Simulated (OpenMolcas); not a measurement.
# A workflow on RbBr (SMILES [Br][Rb])

Aim: a single-point energy (singlet RbBr, HF/ANO-RCC-MB), then the energy (singlet RbBr, CASSCF(8,8)/ANO-RCC-VDZP), then the energy (singlet RbBr, CASPT2(8,8)/ANO-RCC-VDZP), then the energy (singlet RbBr, CASPT2(8,8)/ANO-RCC-VDZP) of BrRb. 

The results are computed with OpenMolcas 26.06.

## (1) The structure to begin with

RbBr has 2 atoms, charge 0, and is taken as a singlet. As SMILES, `[Br][Rb]`. The bond length is the measured one.

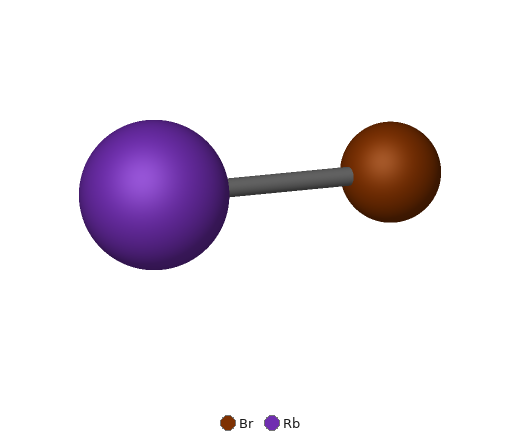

Viewed from a chosen angle; bromine brown, rubidium purple.

## (2) The energy at HF/ANO-RCC-MB (DKH2) (run 1)

step1.inp reads:

```
* BrRb Hartree-Fock

&GATEWAY
 Coord
 2
 bohr
 Br     0.00000000     0.00000000     0.00000000
 Rb     0.00000000     0.00000000     5.56475967
 Basis
 ANO-RCC-MB
 Group
 NoSym

&SEWARD

&SCF
 PrOrbitals
 1 1
```

Command:

```sh
$ export MOLCAS_MEM=1860
$ pymolcas step1.inp > step1.log
```

Log:

```text
--- Start Module: gateway ---
[...]
--- Stop Module: gateway /rc=_RC_ALL_IS_WELL_ ---
--- Start Module: seward ---
[...]
      Basis functions           40
--- Stop Module: seward /rc=_RC_ALL_IS_WELL_ ---
[...]
--- Start Module: scf ---
[...]
       Convergence after   8 Iterations
[...]
::    Total SCF energy                              -5583.2526097191
[...]
      Total spin, S                                     0.0000000000
[...]
      Total electronic charge=   72.000000
      Total            charge=   -0.000000
[...]
      Dipole Moment (debye):
      Origin of the operator (angstrom)=    0.0000    0.0000    1.5262
                   X=  2.7319E-10               Y= -3.4026E-11               Z=  1.2563E+01           Total=  1.2563E+01
      Quadrupole Moment (debye*angstrom):
[...]
--- Stop Module: scf /rc=_RC_ALL_IS_WELL_ ---
[...]
```

It took 4.5 s on 1 thread of Arm Neoverse V1, shared host; peak memory 0.38 GiB.

## (3) The energy at CASSCF(8,8)/ANO-RCC-VDZP (DKH2) (run 2)

step2.input reads:

```
* BrRb CASSCF
&GATEWAY
Coord
2
bohr
Br     0.00000000     0.00000000     0.00000000
Rb     0.00000000     0.00000000     5.56475967
Basis=ANO-RCC-MB
Group=NoSym
&SEWARD
&RASSCF
FileOrb=$CurrDir/step1.ScfOrb
Spin=1
Nactel=8 0 0
Inactive=32
Ras2=8
OrbListing=Nothing
>>> COPY $Project.RunFile RUNFIL1
>>> COPY $Project.RasOrb INPORB
&GATEWAY
Coord
2
bohr
Br     0.00000000     0.00000000     0.00000000
Rb     0.00000000     0.00000000     5.56475967
Basis=ANO-RCC-VDZP
Group=NoSym
&SEWARD
>>> COPY $Project.RunFile RUNFIL2
&EXPBAS
&RASSCF
FileOrb=$Project.ExpOrb
Spin=1
Nactel=8 0 0
Inactive=32
Ras2=8
OrbListing=Nothing
OrbAppear=Compact
```

Command:

```sh
$ export MOLCAS_MEM=1860
$ pymolcas step2.input > step2.log
```

Log:

```text
--- Start Module: gateway ---
[...]
--- Stop Module: gateway /rc=_RC_ALL_IS_WELL_ ---
[...]
      Basis functions           40
[...]
      Number of active orbitals                  8
[...]
      Spin quantum number                      0.0
[...]
      Active orbitals                            8
[...]
      Number of CSFs                          1764
[...]
      Number of root(s) required                 1
[...]
      Convergence after  8 iterations
[...]
      printout of CI-coefficients larger than  0.05 for root  1
      energy=   -5583.255785
      conf/sym  11111111     Coeff  Weight
             1  22220000   0.99678 0.99356
      Natural orbitals and occupation numbers for root  1
      sym 1:   1.999614   1.994178   1.996443   1.996443   0.005964   0.003390   0.003390   0.000577
      ************************************************************************************************************************
      *                                                    Final results                                                     *
[...]
::    RASSCF root number  1 Total energy:  -5583.25578517
[...]
      Basis functions           58
[...]
--- Start Module: expbas ---
[...]
--- Stop Module: expbas /rc=_RC_ALL_IS_WELL_ ---
--- Start Module: rasscf ---
[...]
 ###    WARNING: Large orbital rotation.                                     ###
 ###############################################################################
      Molecular orbital  40 of symmetry 1 MO space 2  weight is    0.277501
[...]
 ###    WARNING: Large orbital rotation.                                     ###
 ###############################################################################
      Molecular orbital  41 of symmetry 1 MO space 3  weight is    0.335893
[...]
      Convergence after 49 iterations
[...]
      Natural orbitals and occupation numbers for root  1
      sym 1:   1.998288   1.973277   1.980543   1.980544   0.017300   0.017116   0.017116   0.015816
      ************************************************************************************************************************
      *                                                    Final results                                                     *
[...]
::    RASSCF root number  1 Total energy:  -5583.35136153
[...]
      Total electronic charge=   72.000000
      Total            charge=   -0.000000
[...]
      Dipole Moment (debye):
      Origin of the operator (angstrom)=    0.0000    0.0000    1.5262
                   X= -2.8516E-08               Y= -2.9943E-09               Z=  1.2312E+01           Total=  1.2312E+01
      Quadrupole Moment (debye*angstrom):
[...]
--- Stop Module: rasscf /rc=_RC_ALL_IS_WELL_ ---
[...]
```

Run time: 14 s. Hardware: 1 thread of Arm Neoverse V1, shared host; peak memory 0.41 GiB.

Run 3 isn't shown in full; the table further down has it.

## (4) The distorted shape: a single-point energy at CASPT2(8,8)/ANO-RCC-VDZP (DKH2, ipea shift 0.25 Eh, pt2 variant SS) (run 4)

step4.input reads:

```
&GATEWAY
  Coord
  2
  angstrom
  Br       0.000000       0.000000       0.294444
  Rb       0.000000       0.000000       2.944744
  Basis=ANO-RCC-VDZP
  Group=NoSym

&SEWARD

&RASSCF
  FileOrb=$CurrDir/step2.RasOrb
  Spin=1
  Nactel=8 0 0
  Inactive=32
  Ras2=8
  OrbListing=Nothing
  OrbAppear=Compact

&CASPT2
  Imaginary=0.2
```

Command:

```sh
$ export MOLCAS_MEM=1860
$ pymolcas step4.input > step4.log
```

Log:

```text
--- Start Module: gateway ---
[...]
--- Stop Module: gateway /rc=_RC_ALL_IS_WELL_ ---
[...]
      Basis functions           58
[...]
--- Start Module: rasscf ---
[...]
      Number of active orbitals                  8
[...]
      Spin quantum number                      0.0
[...]
      Active orbitals                            8
[...]
      Number of CSFs                          1764
[...]
      Number of root(s) required                 1
[...]
      Convergence after 13 iterations
[...]
      printout of CI-coefficients larger than  0.05 for root  1
      energy=   -5583.334161
      conf/sym  11111111     Coeff  Weight
             1  22220000   0.98315 0.96659
            88  20222000  -0.05006 0.00251
           124  2u2udd00   0.06049 0.00366
           137  2uu2d0d0  -0.06049 0.00366
      Natural orbitals and occupation numbers for root  1
      sym 1:   1.998279   1.973044   1.980484   1.980484   0.017122   0.017351   0.017351   0.015884
      ************************************************************************************************************************
      *                                                    Final results                                                     *
[...]
::    RASSCF root number  1 Total energy:  -5583.33416059
[...]
      Total electronic charge=   72.000000
      Total            charge=   -0.000000
[...]
      Dipole Moment (debye):
      Origin of the operator (angstrom)=    0.0000    0.0000    1.6681
                   X=  2.7154E-08               Y=  2.0881E-09               Z=  1.0824E+01           Total=  1.0824E+01
      Quadrupole Moment (debye*angstrom):
[...]
--- Stop Module: rasscf /rc=_RC_ALL_IS_WELL_ ---
[...]
--- Start Module: caspt2 ---
[...]
      E2 (Variational):          -0.1758414726
      Total energy:           -5583.5100020611
[...]
      Reference weight:           0.93500
[...]
::    CASPT2 Root  1     Total energy:  -5583.51000206
[...]
--- Stop Module: caspt2 /rc=_RC_ALL_IS_WELL_ ---
[...]
```

Run time: 7.2 s. Hardware: 1 thread of Arm Neoverse V1, shared host; peak memory 0.41 GiB.

## (5) Overview of the runs

```csv
run,level,active rule,inactive,partner,energy (Eh),dipole moment (D) of the reference,wall time
1,HF/ANO-RCC-MB (DKH2),–,–,base,-5583.252610,12.56,4.5 s
2,"CASSCF(8,8)/ANO-RCC-VDZP (DKH2)",frontier window,32,base,-5583.351362,12.31,14 s
3,"CASPT2(8,8)/ANO-RCC-VDZP (DKH2, ipea shift 0.25 Eh, pt2 variant SS)",frontier window,32,base,-5583.525867,12.31,6.6 s
4,"CASPT2(8,8)/ANO-RCC-VDZP (DKH2, ipea shift 0.25 Eh, pt2 variant SS)",frontier window,32,Br1–Rb2 2.65 Å,-5583.510002,10.82,7.2 s
```

## (6) What came out

```
                                                           quantity           value
                                      distorted shape: total energy  -5583.51000 Eh
                    distorted shape: dipole moment (CASSCF density)         10.82 D
energy change with the Br1–Rb2 bond shortened from 2.945 to 2.650 Å        0.432 eV
```

**Reading.** With the Br1–Rb2 bond shortened from 2.945 to 2.650 Å the energy rises by 0.43 eV (10.0 kcal/mol). The first shape isn't relaxed at this level, so the change isn't measured from a minimum. In run 1 the basis is minimal, so the values are rough. All runs together took 32 s, the longest 14 s.
